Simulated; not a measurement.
**YTa2P3: a trial structure relaxed**

Where does this trial cell of YTa2P3 go when cell and atoms are let free?

Program: an electronic-structure code. Level of theory: DFT PBE, scalar-relativistic, plane waves, PAW. These are calculated values, not measurements.

## 1. Starting point

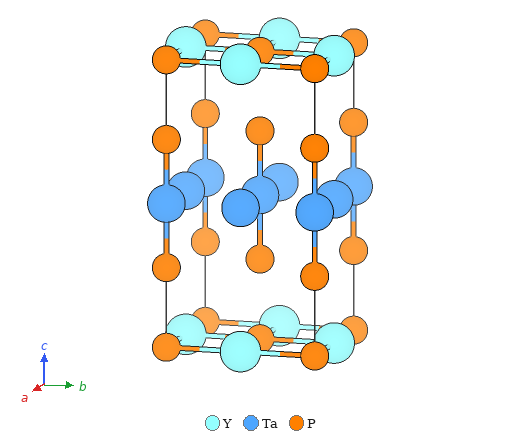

Start, viewed slightly off an axis; yttrium teal, tantalum blue, phosphorus orange. Atoms on the faces are drawn again on the opposite ones. The cell drawn here is the conventional one.

Coordinates:

```cif
data_structure
_symmetry_space_group_name_H-M 'Cmmm'
_symmetry_Int_Tables_number 65
_cell_length_a 4.6841
_cell_length_b 5.3158
_cell_length_c 10.0701
_cell_angle_alpha 90.000
_cell_angle_beta 90.000
_cell_angle_gamma 90.000
_cell_volume 250.74
loop_
_atom_site_label
_atom_site_type_symbol
_atom_site_symmetry_multiplicity
_atom_site_Wyckoff_symbol
_atom_site_fract_x
_atom_site_fract_y
_atom_site_fract_z
_atom_site_occupancy
Y1 Y 2 b 0.50000 0.00000 0.00000 1
Ta1 Ta 2 d 0.00000 0.00000 0.50000 1
Ta2 Ta 2 c 0.50000 0.00000 0.50000 1
P1 P 4 k 0.00000 0.00000 0.27708 1
P2 P 2 a 0.00000 0.00000 0.00000 1
```

The cell is invented: random cell by space group and Wyckoff sites (Cmmm, No. 65). The dimensions are guesses.

## 2. A first look at the guess

File input.yaml:

```yaml
crystal:
  lattice:
    - [2.34202602, -2.65789348, 0.0]
    - [2.34202602, 2.65789348, 0.0]
    - [0.0, 0.0, 10.07013487]
  atoms:
    - { symbol: "Y", position: [0.5, 0.5, 0.0] }
    - { symbol: Ta, position: [0.0, 0.0, 0.5] }
    - { symbol: Ta, position: [0.5, 0.5, 0.5] }
    - { symbol: P, position: [0.0, 0.0, 0.27708258] }
    - { symbol: P, position: [0.0, 0.0, 0.72291742] }
    - { symbol: P, position: [0.0, 0.0, 0.0] }
basis:
  ecutwfc: 420
kpoints:
  mp_grid: { grid: [6, 6, 2] }
hamiltonian:
  xc: pbe
scf:
  occupations: { method: gaussian, width: 0.1 }
  lower_state_search: "off"
output:
  forces: true
  stress: true
  eigenvalues: true
```

On the command line:

```sh
dft run input.yaml --threads 1 --pin off --max-ram 2560MiB --backend cpu --events-out ev --progress --plain --runs-dir out
```

The log of the run (excerpt; [...] marks lines left out):

```text
Warning: RAYON_NUM_THREADS=1 ignored (pool sized by the plan → 1); use --threads N
[...]
Pseudopotentials: kind: paw
Pseudopotential: Y, paw, valence charge 11, recommended cutoff 420 eV (normal), Y.paw
Pseudopotential: Ta, paw, valence charge 13, recommended cutoff 420 eV (normal), Ta.paw
Pseudopotential: P, paw, valence charge 5, recommended cutoff 420 eV (normal), P.paw
Functional definition: PBE
[...]
Crystal: 6 atoms, lattice volume = 125.370 Å³
Basis set: ecut = 420 eV, 2415 PW (Γ), exchange–correlation on 48×48×144 points (8 copies of the dense FFT grid, shifted against one another)
Bands: 32, of which v1, the nominal top of the filled ones, is band 26 counted from 1 (25 counted from 0)
Symmetry: 8 space group operations
[...]
SCF converged after 7 iterations
Free energy (F): -25974.217255 eV
[...]
E sigma→0 (E₀):  -25974.206252 eV
Entropy (-TS):   -0.022006 eV (-3.668 meV/atom)
Fermi energy:    11.021206 eV
[...]
--- Forces (eV/Å), atoms counted from 1 ---
  atom   1  Y      0.00000000     0.00000000     0.00000000
  atom   2  Ta     0.00000000     0.00000000     0.00000000
  atom   3  Ta     0.00000000     0.00000000     0.00000000
  atom   4  P      0.00000000     0.00000000    -2.98999996
  atom   5  P      0.00000000     0.00000000     2.98999996
  atom   6  P     -0.00000000     0.00000000     0.00000000
[...]
--- Stress (GPa, compression-positive) ---
       53.867395       0.000000       0.000000
        0.000000       9.666119       0.000000
        0.000000       0.000000       8.976601
  P = ⅓ Tr σ = 24.1700 GPa (241.700 kbar)
--- Band table (eV; the first three rows and the last of 26) ---
[...]
```

Wall time 13 s (1 thread of Intel Xeon at 2.50GHz (Skylake/Cascade Lake), shared host); peak memory 0.44 GiB.

Read-out: pressure 24.2 GPa, largest force 2.99 eV/Å, gap on this mesh none (metal). A guess like this is first relaxed loosely on the coarse mesh.

[end of part 1 of 3]
